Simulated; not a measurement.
A series of calculations on SiN₂H₆ and related structures

### Relaxation

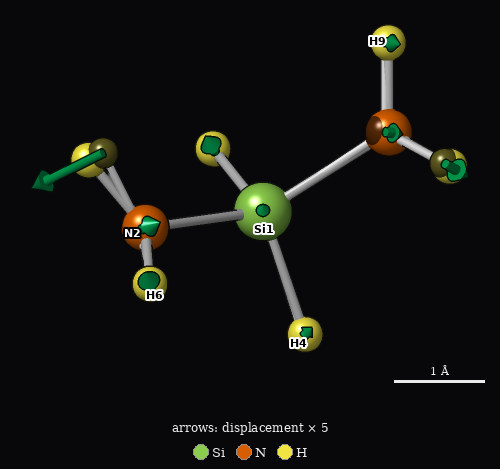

A relaxation of SiN2H6. The starting structure is drawn faded, the final one solid; green arrows show the displacements, 5 times their true length. The two geometries are superimposed by the best rigid fit.

A ball-and-stick model, seen from a free direction.

Theory: RKS PBE0-D4/def2-TZVP.

Input file:
```yaml
crystal:
  periodic: [false, false, false]
  atoms:
    - {symbol: Si, position_ang: [-1.206675, -0.377435, -0.408238]}
    - {symbol: N, position_ang: [-0.116924, -0.001630, 0.897474]}
    - {symbol: H, position_ang: [-0.558116, 0.165731, -1.626229]}
    - {symbol: H, position_ang: [-2.461699, 0.328413, -0.050327]}
    - {symbol: N, position_ang: [-1.610219, -1.998734, -0.764625]}
    - {symbol: H, position_ang: [-0.485914, -0.077853, 1.835544]}
    - {symbol: H, position_ang: [0.799079, -0.440488, 0.860215]}
    - {symbol: H, position_ang: [-2.239754, -2.534168, -0.190504]}
    - {symbol: H, position_ang: [-0.985997, -2.592325, -1.285241]}
basis:
  gaussian: {orbitals: def2-TZVP}
hamiltonian: {xc: pbe0, dispersion: d4}
relax: {f_tol: 0.005, max_steps: 200}
```

Command:
```bash
dft run in.yaml --threads 8 --pin off --events-out ev --progress --plain --max-ram 19148MiB
```

Atoms of which element are displaced furthest, and by how much?

Answer. Hydrogen: up to 0.22 Å, against 0.06 Å for nitrogen.

What did the optimiser do to the structure, and how much energy did it gain?

Answer. After 8 geometry steps the energy has fallen by 2.18 kJ/mol. The largest force component goes from 0.37 to 0.0038 eV/Å. The forces were under the threshold at step 4 (counted from 0), but the run went on from there. The atom that moves furthest after the best rigid fit is H7 (0.22 Å). By element the largest moves are H 0.22 Å, N 0.06 Å, Si 0.03 Å. Among the contacts that change: Si1–N2 1.742 → 1.718 Å, Si1–N5 1.708 → 1.718 Å, N2–H7 1.016 → 1.007 Å, N2–H6 1.011 → 1.007 Å. Among the angles between lasting bonds that change: Si1–N2–H7 116.3° → 121.3°, Si1–N2–H6 116.8° → 121.3°, H4–Si1–N5 107.6° → 105.3°. Cost: 6.5 s on 8 threads of Arm Neoverse V2 (shared host).

### Relaxation

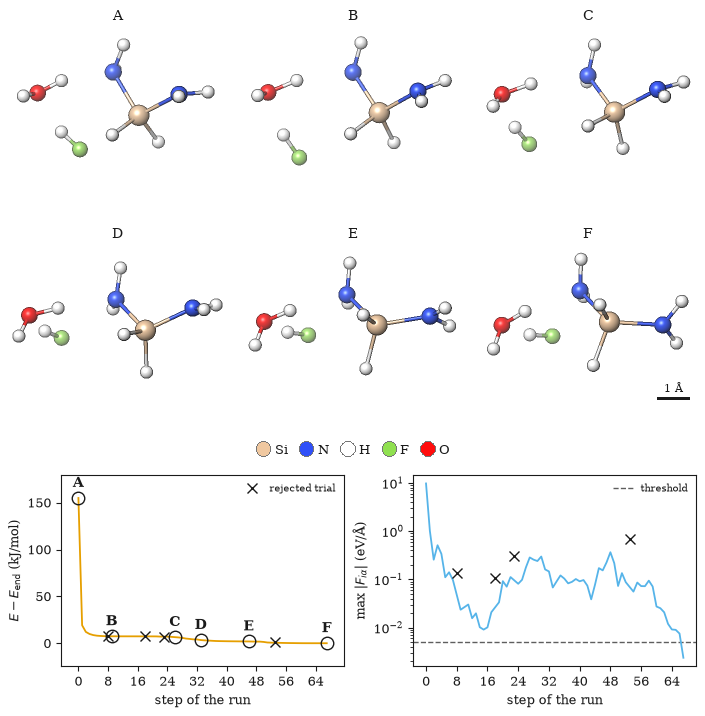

Frames of a relaxation of SiN$_{2}$H$_{9}$OF (started from a transition state, displaced along its imaginary mode), marked on the history of the run. Style: ball-and-stick. Shown at a tilt.

These are results of RKS PBE0-D4/def2-TZVP, not measurements. (force threshold 0.005 eV/Å; at most 200 steps)

Q: What happens along the run?

A: After 63 accepted moves (67 points after the start) the energy has fallen by 155.0 kJ/mol. The largest force component goes from 9.8 to 0.0024 eV/Å. The line search rejected the trial steps at points 8, 18, 23, 53 of the run, counted from 0. An H atom moves most after the best rigid fit: 2.05 Å. By element the largest moves are H 2.05 Å, F 1.93 Å, Si 0.93 Å, N 0.63 Å, O 0.52 Å. Near-neighbour distances that change, for instance: F–Si 2.438 → 4.087 Å, F–H 0.820 → 0.959 Å, H–O 0.864 → 0.986 Å, H–O 1.489 → 1.585 Å. Bond angles that change, for instance: N–Si–N 105.3° → 120.6°, H–Si–H 120.1° → 113.2°, N–Si–H 111.0° → 104.2°. Among other motions, groups turn about N–Si by about 60°. Cost: 2.1 min on 8 threads of Arm Neoverse V2, with other jobs on the host. From step 0 to 9: the F atom moves most (0.75 Å), energy −147.6 kJ/mol. From step 9 to 26: the F atom moves most (0.79 Å), energy −0.90 kJ/mol. From step 26 to 33: the F atom moves most (0.81 Å), energy −3.12 kJ/mol. From step 33 to 46: an H atom moves most (0.65 Å), energy −1.50 kJ/mol. From step 46 to 67: an H atom moves most (0.63 Å), energy −1.89 kJ/mol.

```csv
step,"E − E(0), kJ/mol","largest force component, eV/Å",note
0,0.00,9.7575,
1,-135.85,1.0151,
2,-142.89,0.2565,
3,-145.13,0.5107,
4,-146.32,0.3387,
5,-146.94,0.1108,
6,-147.24,0.1406,
7,-147.47,0.0972,
8,-147.40,0.1386,rejected
9,-147.60,0.0235,
10,-147.60,0.0266,
13,-147.64,0.0198,
16,-147.65,0.0102,
19,-147.68,0.0335,
22,-147.90,0.1118,
25,-148.19,0.0983,
28,-149.26,0.2568,
31,-150.88,0.1612,
34,-151.94,0.0910,
37,-152.61,0.0829,
40,-152.87,0.0913,
43,-153.00,0.0386,
46,-153.11,0.1539,
49,-153.29,0.2174,
52,-154.39,0.0875,
55,-154.67,0.0862,
58,-154.85,0.0943,
61,-154.97,0.0253,
64,-155.00,0.0092,
67,-155.00,0.0024,
```

### Reaction

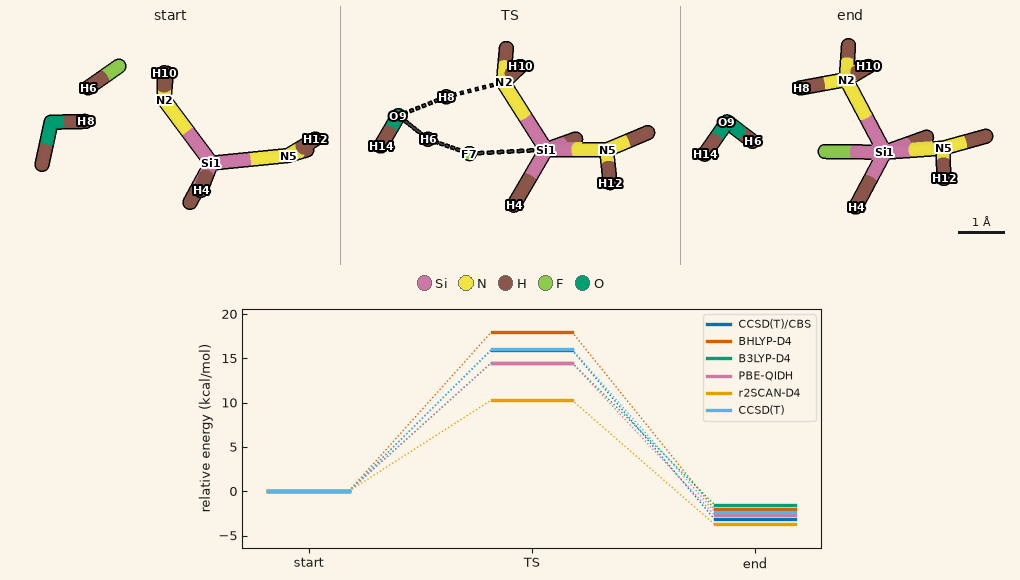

A reaction step of SiN$_{2}$H$_{9}$OF, with its energy diagram. The picture is a stick view, seen at a tilt. Dashed sticks mark bonds that form or break.

Stationary points at PBE0-D4/def2-TZVP, single-point energies with CCSD(T)/CBS, BHLYP-D4, B3LYP-D4, PBE-QIDH, r2SCAN-D4, CCSD(T) (def2-TZVPP where no basis is named). The energies are electronic, without zero-point or thermal terms, and both ends are the minima reached downhill from the saddle, with any fragments still in contact. CCSD(T)/CBS stands for a frozen-core estimate: MP2 correlation extrapolated from def2-TZVPP and def2-QZVPP, CCSD(T) minus MP2 from the smaller set.

Question: Describe the step and its energetics.

Answer: Counted by bonded pieces, the start holds HF + H₂O + SiH₆N₂ and the end holds H₂O + SiH₇N₂F. From the start over the saddle to the end, bonds form: F–Si (4.09 → 2.19 → 1.74 Å), H–N (1.87 → 1.30 → 1.03 Å), H–O (1.59 → 1.18 → 0.98 Å). Bonds break: F–H (0.96 → 1.16 → 1.78 Å), H–O (0.99 → 1.21 → 1.87 Å). The saddle has one imaginary mode, 1063i cm⁻¹. With CCSD(T)/CBS the barrier is 16.0 kcal/mol from the start and 19.1 kcal/mol from the end, and the end lies 3.2 kcal/mol below the start.

| level | barrier from the start (kcal/mol) | barrier from the end (kcal/mol) | the end less the start (kcal/mol) |
| --- | --- | --- | --- |
| CCSD(T)/CBS | 16.0 | 19.1 | −3.2 |
| BHLYP-D4 | 18.0 | 20.0 | −2.0 |
| B3LYP-D4 | 14.5 | 16.1 | −1.5 |
| PBE-QIDH | 14.5 | 17.2 | −2.7 |
| r2SCAN-D4 | 10.3 | 14.0 | −3.7 |
| CCSD(T) | 16.0 | 18.4 | −2.3 |

Against CCSD(T)/CBS, CCSD(T) comes closest on the barrier from the start (+0.1 kcal/mol) and r2SCAN-D4 misses most (−5.7 kcal/mol).
